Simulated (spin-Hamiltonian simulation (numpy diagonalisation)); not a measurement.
# EPR spectrum of Ag²⁺

The curve is the simulated first-derivative EPR signal of Ag²⁺ in a powder at 9.8 GHz. The parameters are chosen ones, not those of a real sample.

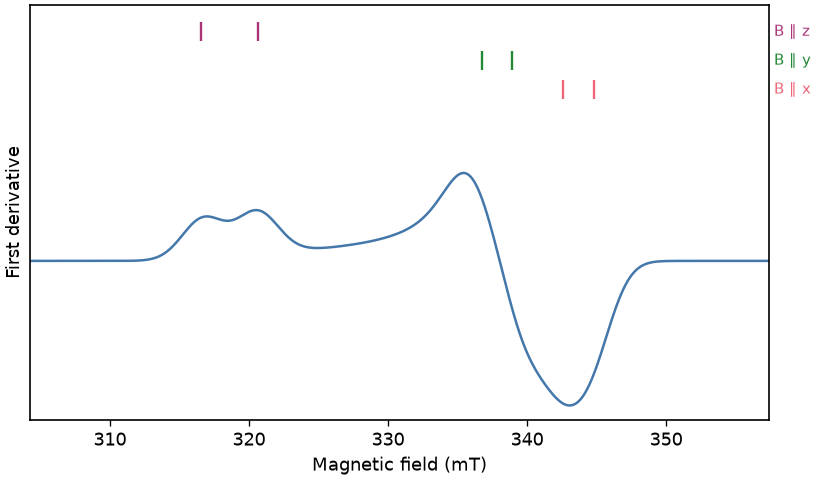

Parameters: spin S = 1/2; g = 2.0373, 2.0725 and 2.1977 along x, y and z; A⊥(¹⁰⁹Ag) = 63.8 MHz and A∥(¹⁰⁹Ag) = 128 MHz; line width 3 mT from peak to peak.

The marks above the curve show where single crystallites absorb with the field along the named axis, the nucleus included. The signal is spread out because g depends on direction. It starts near 318.6 mT, where crystallites with the axis of largest g (2.1977) along the field absorb, and ends near 343.7 mT (g = 2.0373). Natural silver also holds ¹⁰⁷Ag, with the same spin and a 13 % smaller coupling.
